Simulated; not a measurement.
Single-point calculation of Cs₂Cl

Cs₂Cl (Pnnm, 6 atoms in the cell), computed with DFT PBE, scalar-relativistic, plane waves, PAW, no spin polarisation.

The structure was made by swapping elements on the sites of another compound; it need not be a known phase. It belongs to a series of runs on one base structure; here: marcasite type (Pnnm, No. 58). Figures and captions count atoms from 1; the log counts them from 0 in places.

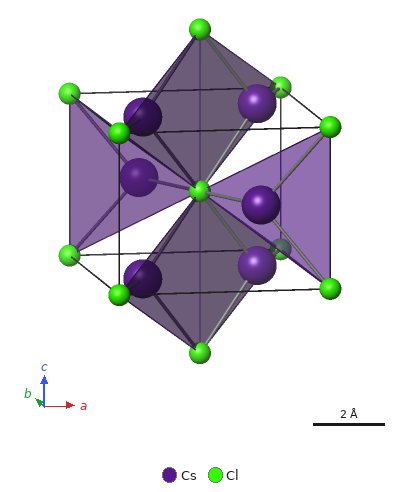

Fig. 1: The structure as given in the input (polyhedral view of the cell of the calculation, seen slightly off an axis; polyhedra are completed across the faces of the cell).

## Key numbers

```csv
quantity,value
outcome,converged
space group (tolerance 0.01 Å),Pnnm (58)
electrons treated,50
free energy,−24845.1105 eV
Fermi energy,9.123 eV
gap on the k-point mesh,none (metallic)
pressure,10.37 GPa
largest force (length of the vector),1.678 eV/Å
hardware,"1 thread of Arm Neoverse V1, 24 GiB of memory available, shared host"
wall time,12 s
peak memory,0.47 GiB
```

## Input
```yaml
crystal:
  lattice:
    - [6.1212379469, 0.0, 0.0]
    - [0.0, 7.4709236752, 0.0]
    - [0.0, 0.0, 4.6638528064]
  atoms:
    - { symbol: Cs, position: [0.2004, 0.3787, 0.0] }
    - { symbol: Cs, position: [0.7996, 0.6213, 0.0] }
    - { symbol: Cs, position: [0.7004, 0.1213, 0.5] }
    - { symbol: Cs, position: [0.2996, 0.8787, 0.5] }
    - { symbol: Cl, position: [0.0, 0.0, 0.0] }
    - { symbol: Cl, position: [0.5, 0.5, 0.5] }
basis:
  ecutwfc: 420
kpoints:
  mp_grid: { grid: [4, 4, 4] }
hamiltonian:
  xc: pbe
scf:
  occupations: { method: gaussian, width: 0.1 }
  lower_state_search: "off"
output:
  forces: true
  stress: true
  eigenvalues: true
```

Run as:
```bash
dft run input.yaml --threads 1 --pin off --max-ram 2560MiB --backend cpu --events-out ev --progress --plain --runs-dir out
```

## Output
```
Engine: dft, aarch64-unknown-linux-gnu
Pseudopotentials: kind: paw
Pseudopotential: Cs, paw, valence charge 9, recommended cutoff 420 eV (normal), Cs.paw
Pseudopotential: Cl, paw, valence charge 7, recommended cutoff 420 eV (normal), Cl.paw
Functional definition: PBE
  parameter kappa = 0.804
  parameter beta = 0.06672455060314922
  exchange = pbe_x(kappa = kappa, mu = beta*pi^2/3)
  correlation = pbe_c(beta = beta)
Crystal: 6 atoms, lattice volume = 213.284 Å³
Basis set: ecut = 420 eV, 4171 PW (Γ), exchange–correlation on 90×100×64 points (8 copies of the dense FFT grid, shifted against one another)
Bands: 31, of which v1, the nominal top of the filled ones, is band 25 counted from 1 (24 counted from 0)
Symmetry: 8 space group operations
Space group: Pnnm (ITA 58), of the structure as read, at distance tolerance 6.0e-5 Å
k-points: 27 of 64
Non-local potential: Cs, projectors of the file, l = 0: 3, l = 1: 2, l = 2: 2, l = 3: 2
Non-local potential: Cl, projectors of the file, l = 0: 2, l = 1: 2, l = 2: 2
PAW form: soft (Blöchl's): semilocal exchange-correlation on the pseudo side does not see the compensation charge
PAW one-centre angular grid: Cs, 194 points (default); XC on 64 Gauss nodes
PAW one-centre angular grid: Cl, 110 points (default); XC on 64 Gauss nodes
Initial density: superposition of atomic densities (neutral atoms: chi_scale 0, normalization atom), corrected by the library's trained network
Initial wavefunctions: pseudopotential atomic-orbital guess
Functional: x = pbe(κ = 0.804, μ = 0.2195149727645171), c = pbe(β = 0.06672455060314922)
SCF iter   1: F=—  HF=-24845.111089 eV  |F-HF|=—  |Δ(HF+E_count)|=         —  Δρ=4.87e-3  dr2=8.65e-2  ethr=1.77e-3  ⟨swp⟩=10.5  Hψ=4868  notcnv=0
preconditioner: auto → Kerker (q_TF=auto, 2.142 Å⁻¹)  [metal: Δε(μ)=0.064 eV  Ē_g=9.603 eV  σ=0.100 eV  W_gap=0.34  n_scr=34 (ndim 8)  ℏωp=15.7 eV  f_vac=0.000  D(μ)=4.20/eV (n_scr^D=20)]
SCF iter   2: F=—  HF=-24845.105142 eV  |F-HF|=—  |Δ(HF+E_count)|=   5.95e-3  Δρ=3.14e-3  dr2=3.88e-2  ethr=1.73e-4  ⟨swp⟩=1.1  Hψ=1056  notcnv=0
SCF iter   3: F=—  HF=-24845.109077 eV  |F-HF|=—  |Δ(HF+E_count)|=   3.93e-3  Δρ=8.09e-4  dr2=3.23e-3  ethr=7.76e-5  ⟨swp⟩=2.1  Hψ=1340  notcnv=0
SCF iter   4: F=—  HF=-24845.110467 eV  |F-HF|=—  |Δ(HF+E_count)|=   1.39e-3  Δρ=2.56e-4  dr2=3.59e-4  ethr=6.45e-6  ⟨swp⟩=2.1  Hψ=1486  notcnv=0
SCF iter   5: F=—  HF=-24845.110546 eV  |F-HF|=—  |Δ(HF+E_count)|=   7.89e-5  Δρ=8.46e-5  dr2=3.67e-5  ethr=7.17e-7  ⟨swp⟩=2.6  Hψ=1492  notcnv=0
SCF iter   6: F=—  HF=-24845.110522 eV  |F-HF|=—  |Δ(HF+E_count)|=   2.41e-5  Δρ=2.44e-5  dr2=3.57e-6  ethr=7.33e-8  ⟨swp⟩=2.4  Hψ=1415  notcnv=0  defer=3
SCF iter   7: F=—  HF=-24845.110523 eV  |F-HF|=—  |Δ(HF+E_count)|=   7.39e-7  Δρ=8.54e-6  dr2=2.73e-7  ethr=7.15e-9  ⟨swp⟩=2.0  Hψ=1363  notcnv=0  defer=3
SCF iter   8: F=-24845.110523 eV  HF=-24845.110523 eV  |F-HF|=8.01e-9  |Δ(HF+E_count)|=   6.46e-8  Δρ=1.89e-6  dr2=1.10e-8  ethr=2.00e-10  ⟨swp⟩=8.4  Hψ=3879  notcnv=0
SCF 1 converged in 8 iterations: F = -24845.110523 eV  dr2 = 1.10e-8
  greatest PAW one-centre occupation: 0.928 electrons in one spin orbital (limit 2), on the Cs atom at site 3 (counted from 0), in its partial waves of l = 0
```

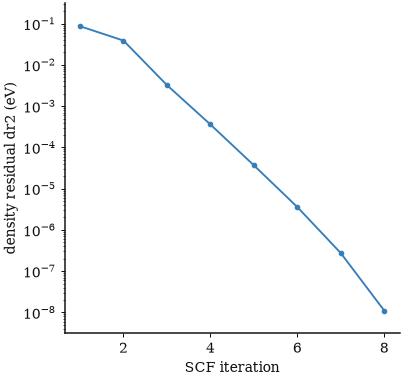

Fig. 2: Convergence of the self-consistent field: density residual dr2 against the SCF iteration. The residual falls at every step.

```
SCF converged after 8 iterations
Free energy (F): -24845.110523 eV
Harris-Foulkes:  -24845.110523 eV  (|F-HF|=8.01e-9)
Internal energy: -24845.090564 eV  (E = F + TS)
E sigma→0 (E₀):  -24845.100543 eV
Entropy (-TS):   -0.019959 eV (-3.326 meV/atom)
Fermi energy:    9.122952 eV
--- Per-component energies (eV) ---
  E_band       = -139.529296
  E_kinetic    = 913.631952
  E_local      = -1330.898462  (includes V_loc(G=0)·N_el)
  E_nonlocal   = 179.432267
  E_hartree    = 469.059338
  E_xc         = -920.961069
  E_vxc        = -762.965392  (∫ρ·V_xc dr)
  E_paw        = -21586.016647  (= ΣΔE_a)
  E_vpaw       = -76.850129  (= ΣTr[D̂ρ^β])
  E_aug_tail   = 0.000174  (compensation charges beyond the density's cutoff)
  E_ewald      = -2569.338117
  E_smearing   = -0.019959  (= −TS)
  E_closure    = -0.000000  (closes the sum)
  Σ components = -24845.110523   (vs F -24845.110523, Δ=0.00e0)
--- Forces (eV/Å), atoms counted from 1 ---
  atom   1  Cs     1.18308320    -1.18931629     0.00000000
  atom   2  Cs    -1.18308320     1.18931629     0.00000000
  atom   3  Cs     1.18308320     1.18931629     0.00000000
  atom   4  Cs    -1.18308320    -1.18931629     0.00000000
  atom   5  Cl     0.00000000     0.00000000     0.00000000
  atom   6  Cl     0.00000000     0.00000000     0.00000000
  max |Σ_I F_I| component: 2.22e-16 eV/Å
--- Stress (GPa, compression-positive) ---
       13.520779       0.000000       0.000000
        0.000000      10.632232       0.000000
        0.000000       0.000000       6.943375
  P = ⅓ Tr σ = 10.3655 GPa (103.655 kbar)
--- Band table (eV; the first three rows and the last of 27) ---
  k-point 0: bands = ["-15.2838", "-15.0962", "-14.5712", "-14.5400", "-8.7795", "-8.5291", "-3.3987", "-2.9099", "-2.4823", "-2.2654", "-2.0641", "-1.7412", "-1.4846", "-1.4292", "-1.3413", "-1.2591", "-0.5629", "-0.4390", "2.9135", "2.9958", "2.9982", "3.4720", "3.4779", "3.8111", "8.0055", "8.5457", "9.7010", "10.0822", "10.5086", "10.5250", "10.5890"]
  k-point 1: bands = ["-15.2400", "-15.1063", "-14.5561", "-14.5339", "-8.7754", "-8.5978", "-3.3893", "-3.0354", "-2.3674", "-2.2318", "-2.1062", "-1.8329", "-1.5728", "-1.5630", "-1.5351", "-1.4806", "-0.5915", "-0.4626", "3.0920", "3.1470", "3.2993", "3.5009", "3.6080", "3.7079", "8.8720", "9.1552", "9.4670", "9.5318", "9.8053", "10.0178", "10.7536"]
  k-point 2: bands = ["-15.1561", "-15.1561", "-14.5343", "-14.5343", "-8.7202", "-8.7202", "-3.2605", "-3.2605", "-2.2117", "-2.2117", "-1.9688", "-1.9688", "-1.7469", "-1.7469", "-1.7152", "-1.7152", "-0.5613", "-0.5613", "3.3816", "3.3816", "3.4795", "3.4795", "3.6609", "3.6609", "9.0394", "9.0394", "9.6472", "9.6472", "10.0723", "10.0723", "11.3889"]
  k-point 26: bands = ["-15.1114", "-15.1114", "-14.5873", "-14.5873", "-8.7167", "-8.7167", "-3.2519", "-3.2519", "-2.3480", "-2.3480", "-2.2393", "-2.2393", "-1.5871", "-1.5871", "-1.3326", "-1.3326", "-0.5883", "-0.5883", "3.3586", "3.3586", "3.4643", "3.4643", "3.5831", "3.5831", "9.3760", "9.3760", "9.5461", "9.5461", "9.8995", "9.8995", "11.2155"]
```

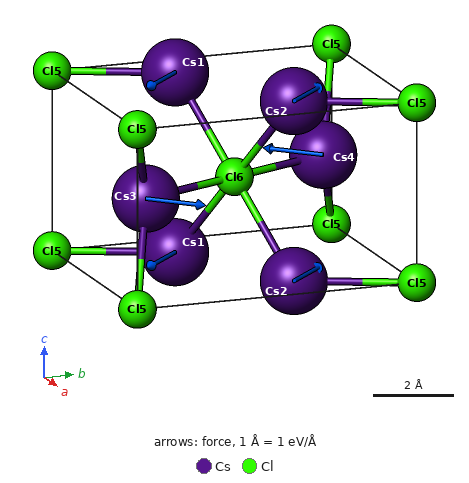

Fig. 3: Forces on the atoms as blue arrows (ball-and-stick view of the cell of the calculation, seen slightly off an axis; atoms are numbered from 1 in the order of the input). The largest act on all 4 Cs atoms (1.68 eV/Å). The geometry is not a stationary point of this energy.

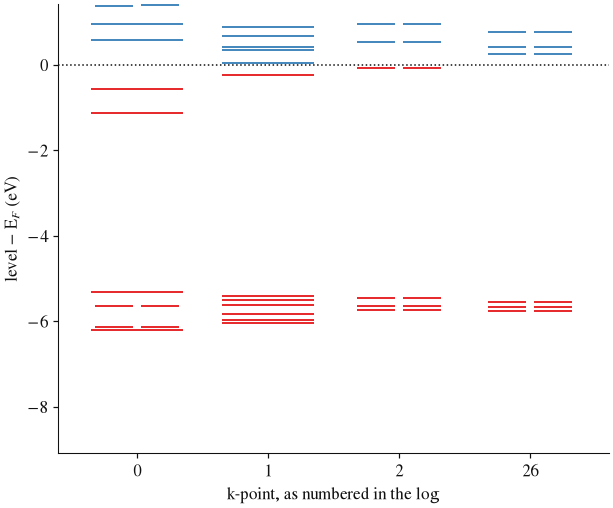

Fig. 4: Kohn–Sham levels near the Fermi level (dotted) at the few k-points that the log prints; levels within 0.02 eV of each other stand side by side. The system is metallic on the full mesh.
